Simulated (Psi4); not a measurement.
# C2H2Cl2F2 (1,1-dichloro-2,2-difluoroethane), step by step

We compute a structure relaxation (BLYP/pcseg-1), then the harmonic vibrations of C2H2Cl2F2 (1,1-dichloro-2,2-difluoroethane). 

Program for the calculation: Psi4 1.11.

## 1. The system as given

The species is C2H2Cl2F2 (8 atoms), meant as a singlet with charge 0. SMILES: `FC(F)C(Cl)Cl`. All atoms were displaced at random from a relaxed shape. The run starts from this shape.

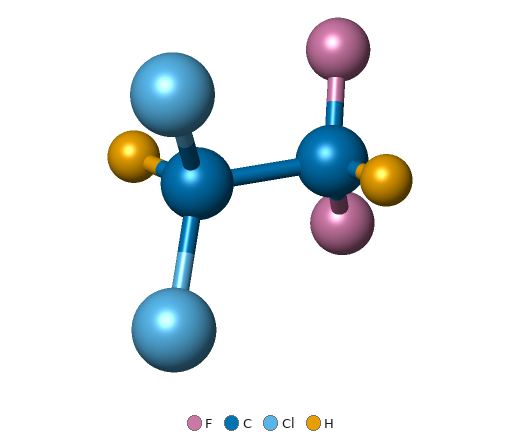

Viewed from a chosen angle; fluorine pink, carbon blue, chlorine blue, hydrogen amber.

## 2. A geometry optimisation at BLYP/pcseg-1 (density fitting) (run 1)

Input file calc.py:

```python
import psi4

psi4.set_memory('1600 MB')
psi4.set_num_threads(1)
psi4.set_output_file('c2h2cl2f2.out', False)

m = psi4.geometry("""
0 1
F
C 1 1.387299
F 2 1.331718 1 104.07008
C 2 1.627929 3 106.14785 1 -108.96758
Cl 4 1.77201 2 106.28631 3 -64.61165
Cl 4 1.726429 2 110.51461 3 172.98929
H 2 0.996069 3 112.82893 1 129.84974
H 4 1.121518 2 112.05902 7 175.72384
""")

psi4.set_options(dict(basis='pcseg-1', geom_maxiter=60))

result = psi4.optimize("blyp")
print(f'total energy {result:.8f} hartree = {result * 27.211386:.5f} eV')
print(m.to_string(dtype='xyz', units='Angstrom'))
```

Started as:

```
$ python calc.py
```

c2h2cl2f2.out:

```text
Psi4 1.11 release

gradient() will perform analytic gradient computation.

   => Loading Basis Set <=

    Name: PCSEG-1
    Role: ORBITAL
    Keyword: BASIS

         ---------------------------------------------------------
                                   SCF
                              RKS Reference
                        1 Threads,   1525 MiB Core
         ---------------------------------------------------------

  ==> Geometry <==

    Molecular point group: c1
    Full point group: C1

    Geometry (in Angstrom), charge = 0, multiplicity = 1:

       Center              X                  Y                   Z               Mass
    ------------   -----------------  -----------------  -----------------  -----------------
         F           -1.004115595029    -0.552301904100    -1.788662956553    18.998403162730
         C           -1.004115595029    -0.552301904100    -0.401363956553    12.000000000000
         F           -1.004115595029    -1.844067164769    -0.077611979178    18.998403162730
[... 4 lines of this table left out ...]
         H            1.291620750799    -0.603204814513    -0.480881138681     1.007825032230

  Running in c1 symmetry.

  Rotational constants: A =      0.08424  B =      0.06909  C =      0.03945 [cm^-1]
  Rotational constants: A =   2525.59956  B =   2071.16219  C =   1182.62317 [MHz]
  Nuclear repulsion =  378.331796738024423

  Charge       = 0
  Multiplicity = 1
  Electrons    = 66
  Nalpha       = 33
  Nbeta        = 33

  ==> Algorithm <==

  SCF Algorithm Type is DF.
  DIIS enabled.
  MOM disabled.
  Fractional occupation disabled.
  Guess Type is SAD.
  Energy threshold   = 1.00e-08
  Density threshold  = 1.00e-08
  Integral threshold = 1.00e-12

  ==> Primary Basis <==

  Basis Set: PCSEG-1
    Blend: PCSEG-1
    Number of shells: 46
    Number of basis functions: 102
    Number of Cartesian functions: 108
    Spherical Harmonics?: true
    Max angular momentum: 2

  ==> DFT Potential <==

   => LibXC <=

    Version 7.1.2

   => Composite Functional: BLYP <=

    BLYP GGA Exchange-Correlation Functional

    Deriv               =              1
    GGA                 =           TRUE
    Meta                =          FALSE

    Exchange Hybrid     =          FALSE
    MP2 Hybrid          =          FALSE

   => Exchange Functionals <=

    1.0000     XC_GGA_X_B88

   => Correlation Functionals <=

    1.0000     XC_GGA_C_LYP

   => LibXC Density Thresholds  <==

    XC_GGA_C_LYP:  1.00E-14
    XC_GGA_X_B88:  1.00E-15

   => Molecular Quadrature <=

    Radial Scheme          =       TREUTLER
    Pruning Scheme         =           NONE
    Nuclear Scheme         =       TREUTLER

    Blocking Scheme        =         OCTREE
    BS radius alpha        =              1
    Pruning alpha          =              1
    Radial Points          =             75
    Spherical Points       =            302
    Total Points           =         169424
    Total Blocks           =           1350
    Max Points             =            256
    Max Functions          =             98
    Weights Tolerance      =       1.00E-15

   => Loading Basis Set <=

    Name: (PCSEG-1 AUX)
    Role: JKFIT
    Keyword: DF_BASIS_SCF

  ==> Integral Setup <==

  DFHelper Memory: AOs need 0.049 GiB; user supplied 0.722 GiB.
  SCF_SUBTYPE=INCORE selected. In-core MEM_DF algorithm will be used.
  Using in-core AOs.

  ==> MemDFJK: Density-Fitted J/K Matrices <==

    J tasked:                   Yes
    K tasked:                    No
    wK tasked:                   No
    Memory [MiB]:               739
    Algorithm:                 Core
    Schwarz Cutoff:           1E-12
    Mask sparsity (%):       3.4025
    Fitting Condition:        1E-10

   => Auxiliary Basis Set <=

  Basis Set: (PCSEG-1 AUX)
    Blend: DEF2-UNIVERSAL-JKFIT
    Number of shells: 188
    Number of basis functions: 596
    Number of Cartesian functions: 714
    Spherical Harmonics?: true
    Max angular momentum: 4

  Cached 100.0% of DFT collocation blocks in 0.395 [GiB].

  Minimum eigenvalue in the overlap matrix is 6.6023731619E-03.
  Reciprocal condition number of the overlap matrix is 1.2849044599E-03.
    Using symmetric orthogonalization.

  ==> Pre-Iterations <==

  SCF Guess: Superposition of Atomic Densities via on-the-fly atomic UHF (no occupation information).

   -------------------------
    Irrep   Nso     Nmo
   -------------------------
     A        102     102
   -------------------------
    Total     102     102
   -------------------------

  ==> Iterations <==

                           Total Energy        Delta E     RMS |[F,P]|

[... 4 lines left out ...]
   @DF-RKS iter   4: -1197.33927387994208   -1.25215e-02   4.42674e-04 ADIIS/DIIS
[... 4 lines left out ...]
   @DF-RKS iter   9: -1197.34013998684668   -3.93770e-08   9.24077e-07 DIIS
[... 4 lines left out ...]
  Energy and wave function converged.
[... 37 lines left out ...]
    Two-Electron Energy =                 919.3851540482875180
[... 18 lines left out ...]
 Dipole X            :         -0.4569424            0.3271433           -0.1297991
[... 125 lines left out ...]
	Measures of convergence in internal coordinates in au.
[... 149 lines left out ...]
   @DF-RKS iter   0: -1197.29118043891026   -1.19729e+03   2.96424e-03
[... 4 lines left out ...]
   @DF-RKS iter   5: -1197.36026329379229   -1.63274e-05   1.50498e-05 DIIS
[... 4 lines left out ...]
   @DF-RKS iter  10: -1197.36026440900946   -5.77529e-11   2.28438e-08 DIIS
[... 18 lines left out ...]
    Nuclear Repulsion Energy =            370.9460879772020121
[... 4 lines left out ...]
    VV10 Nonlocal Energy =                  0.0000000000000000
[... 60 lines left out ...]
    Weights Tolerance      =       1.00E-15
[... 129 lines left out ...]
    Weights Tolerance      =       1.00E-15
[... 41 lines left out ...]
   @DF-RKS iter   3: -1197.36189016900812   -7.03122e-04   7.88514e-05 DIIS
[... 4 lines left out ...]
   @DF-RKS iter   8: -1197.36191940495269   -5.05452e-10   1.05535e-07 DIIS
[... 15 lines left out ...]
  @DF-RKS Final Energy: -1197.36191940500316
[... 7 lines left out ...]
    Empirical Dispersion Energy =           0.0000000000000000
[... 18 lines left out ...]
 Dipole Z            :         -0.2164724            0.2497599            0.0332876
[... 99 lines left out ...]
	  Convergence Criteria     1.00e-06 *    3.00e-04 *             o    1.20e-03 *             o
[... 96 lines left out ...]
   @DF-RKS iter   2: -1197.36198544932813    4.89414e-05   1.49335e-04 ADIIS/DIIS
[... 4 lines left out ...]
   @DF-RKS iter   7: -1197.36206691479379   -1.00135e-09   1.56244e-07 DIIS
[... 10 lines left out ...]
    Final Occupation by Irrep:
[... 12 lines left out ...]
    DFT Exchange-Correlation Energy =     -88.8998123488600243
[... 18 lines left out ...]
 Dipole Y            :         -0.2569535            0.3185227            0.0615692
[... 98 lines left out ...]
	   Step    Total Energy     Delta E     Max Force     RMS Force      Max Disp      RMS Disp
[... 97 lines left out ...]
   @DF-RKS iter   1: -1197.36208206621541   -2.15119e-03   5.00319e-05 DIIS
[... 4 lines left out ...]
   @DF-RKS iter   6: -1197.36209626580967   -8.73069e-09   2.67230e-07 DIIS
[... 10 lines left out ...]
    Final Occupation by Irrep:
[... 12 lines left out ...]
    DFT Exchange-Correlation Energy =     -88.8978898117964178
[... 18 lines left out ...]
 Dipole Y            :         -0.2510770            0.3059182            0.0548412
[... 98 lines left out ...]
	   Step    Total Energy     Delta E     Max Force     RMS Force      Max Disp      RMS Disp
[... 97 lines left out ...]
   @DF-RKS iter   1: -1197.36210009549472   -4.83599e-04   2.99355e-05 DIIS
[... 4 lines left out ...]
   @DF-RKS iter   6: -1197.36210449918644   -1.39653e-09   1.79207e-07 DIIS
[... 15 lines left out ...]
  @DF-RKS Final Energy: -1197.36210449935356
[... 7 lines left out ...]
    Empirical Dispersion Energy =           0.0000000000000000
[... 18 lines left out ...]
 Dipole Z            :         -0.1924316            0.2267399            0.0343083
[... 99 lines left out ...]
	  Convergence Criteria     1.00e-06 *    3.00e-04 *             o    1.20e-03 *             o
[... 96 lines left out ...]
   @DF-RKS iter   2: -1197.36210532590076    5.14015e-07   1.36381e-05 DIIS
[... 4 lines left out ...]
   @DF-RKS iter   7: -1197.36210645700567   -1.22782e-11   2.34473e-08 DIIS
[... 18 lines left out ...]
    Nuclear Repulsion Energy =            371.0061493171237998
[... 4 lines left out ...]
    VV10 Nonlocal Energy =                  0.0000000000000000
[... 60 lines left out ...]
    Weights Tolerance      =       1.00E-15
[... 129 lines left out ...]
    Weights Tolerance      =       1.00E-15
[... 24 lines left out ...]
   @DF-RKS iter   3: -1197.36210688035885   -2.20444e-07   8.96632e-07 DIIS
[... 4 lines left out ...]
  Energy and wave function converged.
[... 17 lines left out ...]
    Virtual:

      34A     -0.071024    35A     -0.046728    36A      0.022116
      37A      0.040011    38A      0.074465    39A      0.082716
      40A      0.121205    41A      0.284429    42A      0.295464
[... 19 lines of this table left out ...]
     100A      3.032823   101A      3.155704   102A      3.189527

    Final Occupation by Irrep:
              A
    DOCC [    33 ]
    NA   [    33 ]
    NB   [    33 ]

  @DF-RKS Final Energy: -1197.36210688469487

   => Energetics <=

    Nuclear Repulsion Energy =            371.0317467329438159
    One-Electron Energy =               -2391.5106190751321265
    Two-Electron Energy =                 912.0149454208110456
    DFT Exchange-Correlation Energy =     -88.8981799633175882
    Empirical Dispersion Energy =           0.0000000000000000
    VV10 Nonlocal Energy =                  0.0000000000000000
    Total Energy =                      -1197.3621068846948674

Computation Completed

Properties will be evaluated at   0.000000,   0.000000,   0.000000 [a0]

Properties computed using the SCF density matrix

 Multipole Moments:

 ------------------------------------------------------------------------------------
     Multipole            Electronic (a.u.)      Nuclear  (a.u.)        Total (a.u.)
 ------------------------------------------------------------------------------------

 L = 1.  Multiply by 2.5417464519 to convert [e a0] to [Debye]
 Dipole X            :         -0.2372152            0.2161574           -0.0210578
 Dipole Y            :         -0.2606151            0.3154858            0.0548707
 Dipole Z            :         -0.1935690            0.2327006            0.0391317
 Magnitude           :                                                    0.0706081

 ------------------------------------------------------------------------------------

	total time  =          2 seconds =       0.03 minutes

         ------------------------------------------------------------
                                   SCF GRAD
         ------------------------------------------------------------

  ==> Geometry <==

    Molecular point group: c1
    Full point group: C1

    Geometry (in Angstrom), charge = 0, multiplicity = 1:

       Center              X                  Y                   Z               Mass
    ------------   -----------------  -----------------  -----------------  -----------------
         F           -0.843728920264    -0.661451372479    -1.865167192940    18.998403162730
         C           -0.843728920264    -0.661451372479    -0.485401959261    12.000000000000
         F           -0.843728920264    -1.977672834050    -0.070655153759    18.998403162730
[... 4 lines of this table left out ...]
         H            1.332792272766    -0.516774959452    -0.377690226432     1.007825032230

  Nuclear repulsion =  371.031746732943816

   => Molecular Quadrature <=

    Radial Scheme          =       TREUTLER
    Pruning Scheme         =           NONE
    Nuclear Scheme         =       TREUTLER

    Blocking Scheme        =         OCTREE
    BS radius alpha        =              1
    Pruning alpha          =              1
    Radial Points          =             75
    Spherical Points       =            302
    Total Points           =         169442
    Total Blocks           =           1341
    Max Points             =            256
    Max Functions          =             98
    Weights Tolerance      =       1.00E-15

  -Total Gradient:
     Atom            X                  Y                   Z
    ------   -----------------  -----------------  -----------------
       1        0.000142342209    -0.000053985185     0.000018070943
       2        0.000081497239     0.000086936401    -0.000067789509
       3        0.000140144562    -0.000086467160    -0.000014876781
[... 4 lines of this table left out ...]
       8        0.000090071188     0.000064276661     0.000060268645

	total time  =          1 seconds =       0.02 minutes

    			-----------------------------------------

    			 OPTKING 3.0: for geometry optimizations

    			        with contributions from

    			-----------------------------------------

	                            ===> Fragment 1 <==

	 Z (Atomic Numbers)          Masses                          Geom
	       9.000000            18.998403         -1.59441658 -1.24996194 -3.52465517
	       6.000000            12.000000         -1.59441658 -1.24996194 -0.91727676
	       9.000000            18.998403         -1.59441658 -3.73726002 -0.13351889
[... 4 lines of this table left out ...]
	       1.000000             1.007825          2.51861238 -0.97656314 -0.71373109

	 - Coordinate -           - BOHR/RAD -       - ANG/DEG -
	 H(1,7)           =         3.838554           2.031275
	 H(3,7)           =         3.838436           2.031213
	 R(1,2)           =         2.607378           1.379765
[... 26 lines of this table left out ...]
	 D(7,2,4,8)       =         3.140353         179.928979

	        --- Internal Coordinate Step in ANG or DEG, aJ/ANG or AJ/DEG ---
	-------------------------------------------------------------------------------
	           Coordinate      Previous         Force          Change          New
	           ----------      --------        ------          ------        ------
	               H(1,7)       2.03128        0.00020        0.00002       2.03130
	               H(3,7)       2.03121       -0.00001        0.00009       2.03130
	               R(1,2)       1.37977        0.00020        0.00004       1.37980
[... 26 lines of this table left out ...]
	           D(7,2,4,8)     179.92898        0.00000        0.05092     179.97990
	-------------------------------------------------------------------------------

	                                 ==> Convergence Check <==

	Measures of convergence in internal coordinates in au.

	Criteria marked as inactive (o), active & met (*), and active & unmet ( ).

	----------------------------------------------------------------------------------------------
	   Step    Total Energy     Delta E     Max Force     RMS Force      Max Disp      RMS Disp
	----------------------------------------------------------------------------------------------
	  Convergence Criteria     1.00e-06 *    3.00e-04 *             o    1.20e-03 *             o
	----------------------------------------------------------------------------------------------
	     8   -1197.36210688   -4.28e-07 *    5.13e-05 *    2.04e-05 o    8.89e-04 *    3.37e-04 o  ~
	----------------------------------------------------------------------------------------------

Next Geometry in Ang
	Fragment 1 (Ang)

	    F  -0.8433567740  -0.6616215574  -1.8651766339
	    C  -0.8437464119  -0.6615509032  -0.4853727986
	    F  -0.8439848296  -1.9776264435  -0.0704351938
[... 4 lines of this table left out ...]
	    H   1.3326837589  -0.5166644683  -0.3778986037

    Final optimized geometry and variables:
    Molecular point group: c1
    Full point group: C1

    Geometry (in Angstrom), charge = 0, multiplicity = 1:

    F
    C             1    1.379765
    F             2    1.380020      1  107.489854
    C             2    1.544094      3  108.743325      1 -117.582953
    CL            4    1.818424      2  109.959712      3  -60.042854
    CL            4    1.817943      2  109.990062      3  176.763117
    H             2    1.104442      3  109.181975      1  118.345095
    H             4    1.099820      2  110.256755      7  179.928979

[set-up sections that repeat, and orbital energies of the middle runs, are left out above]
```

Standard output:

```text
Optimizer: Optimization complete!
total energy -1197.36210688 hartree = -32581.88247 eV
8
0 1 C2Cl2F2H2
F                    -0.843728920264    -0.661451372479    -1.865167192940
C                    -0.843728920264    -0.661451372479    -0.485401959261
F                    -0.843728920264    -1.977672834050    -0.070655153759
C                     0.452285747484     0.015251849016     0.011232232729
Cl                    0.530692798431    -0.050943261178     1.826758626687
Cl                    0.532787128632     1.726210137179    -0.597914357027
H                    -1.761785836218    -0.166499035724    -0.122102997953
H                     1.332792272766    -0.516774959452    -0.377690226432
```

Wall time 35 s (1 thread of Intel Xeon 6975P-C (Granite Rapids), shared host); peak memory 0.77 GiB.

Steps, from the record of the run:

```tsv
step	energy from the first frame kept (eV)	largest force (eV/Å)
0	0.0000	7.2852
1	-0.5476	1.2967
2	-0.5926	0.3875
3	-0.5967	0.1742
4	-0.5975	0.0746
5	-0.5977	0.0336
6	-0.5977	0.0202
7	-0.5978	0.0085
```

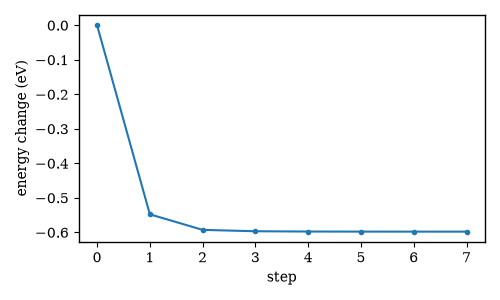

Energy along the run.

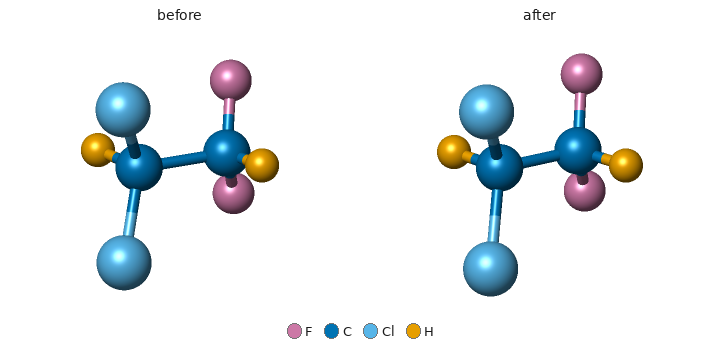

Before and after, at one scale.

After the run. Bond lengths: F1–C2 1.380 Å, C2–F3 1.380 Å, C2–C4 1.544 Å, C4–Cl5 1.818 Å, C4–Cl6 1.818 Å, C2–H7 1.104 Å, C4–H8 1.100 Å. Some angles: F1–C2–F3 107.5°, F1–C2–C4 108.8°, F3–C2–C4 108.7°, C2–C4–Cl5 110.0°, C2–C4–Cl6 110.0°, Cl5–C4–Cl6 111.5°, F1–C2–H7 109.2°, F3–C2–H7 109.2°, C4–C2–H7 113.3°, C2–C4–H8 110.3°.

## 3. Vibrational wavenumbers at BLYP/pcseg-1 (density fitting) (run 2)

Input file input.dat:

```
memory 1600 mb

molecule m {
  F
  C 1 1.379765
  F 2 1.38002 1 107.48987
  C 2 1.544094 1 108.76181 3 117.57095
  Cl 4 1.818425 2 109.95972 1 -176.81483
  Cl 4 1.817943 2 109.99008 1 59.99115
  H 2 1.104442 1 109.20466 3 -118.33047
  H 4 1.099821 2 110.25679 7 179.92894
}

set {
  basis                      pcseg-1
  t                          298.15
  rotational_symmetry_number 1
}

E, wfn = freq('blyp', return_wfn=True)
```

Started as:

```
$ psi4 -i input.dat -o output.dat -n 1
```

output.dat, shortened:

```text
[...]
  Running in c1 symmetry.
[...]
  Nuclear repulsion =  371.031706701812936
[...]
  Multiplicity = 1
[...]
  Nalpha       = 33
  Nbeta        = 33
[...]
    Number of basis functions: 102
[...]
   @DF-RKS iter   1: -1197.18719831513386   -1.06654e-02   5.81108e-03 DIIS/ADIIS
[...]
   @DF-RKS iter  13: -1197.36210626680622   -2.27374e-13   1.60798e-09 DIIS
[...]
  @DF-RKS Final Energy: -1197.36210626680622
   => Energetics <=
    Nuclear Repulsion Energy =            371.0257418264695843
    One-Electron Energy =               -2391.4989408747965172
    Two-Electron Energy =                 912.0087951867445781
    DFT Exchange-Correlation Energy =     -88.8977024052237965
    Empirical Dispersion Energy =           0.0000000000000000
    VV10 Nonlocal Energy =                  0.0000000000000000
    Total Energy =                      -1197.3621062668062223
[...]
  -Total Gradient:
     Atom            X                  Y                   Z
    ------   -----------------  -----------------  -----------------
       1        0.000234571967    -0.000100929971    -0.000097343518
       2        0.000336811519    -0.000055394083    -0.000333768564
       3        0.000111843344    -0.000050254000     0.000012344724
       4       -0.000247268220     0.000250141752     0.000190993196
       5       -0.000063903463     0.000047116238     0.000153821955
       6        0.000012507766    -0.000046695792     0.000025090255
       7       -0.000155967399     0.000014633928     0.000247321130
       8        0.000361432542    -0.000097486124    -0.000232809612
[...]
  ==> Harmonic Vibrational Analysis <==
[...]
  Freq [cm^-1]                 72.6215             170.7603            236.6880
[...]
  IR activ [km/mol]             0.6961              1.1116              0.3303
[...]
  Freq [cm^-1]                 327.5657            374.0187            376.4208
[...]
  IR activ [km/mol]             7.6413              4.9090             16.8014
[...]
  Freq [cm^-1]                 536.3194            719.1524            738.0618
[...]
  IR activ [km/mol]             7.4322             160.5702            36.1787
[...]
  Freq [cm^-1]                1014.5078           1033.0256           1055.6388
[...]
  IR activ [km/mol]            27.8369             164.3609            131.9429
[...]
  Freq [cm^-1]                1174.6693           1201.7389           1314.8087
[...]
  Freq [cm^-1]                1347.8844           3027.0261           3069.3195
[...]
```

On the terminal:

```text
Warning: used thermodynamics relations inappropriate for low-frequency modes: ['72.6215' '170.7603' '236.6880' '327.5657' '374.0187' '376.4208'
 '536.3194']
```

It took 3.6 min on 1 thread of Intel Xeon 6975P-C (Granite Rapids), shared host; peak memory 0.76 GiB.

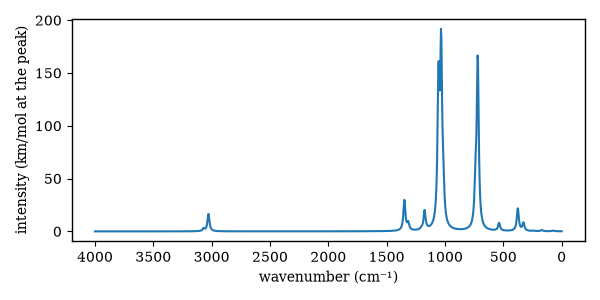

Harmonic infrared spectrum, unscaled, lines broadened by 10 cm⁻¹.

(Part 1 of 2 ends here.)
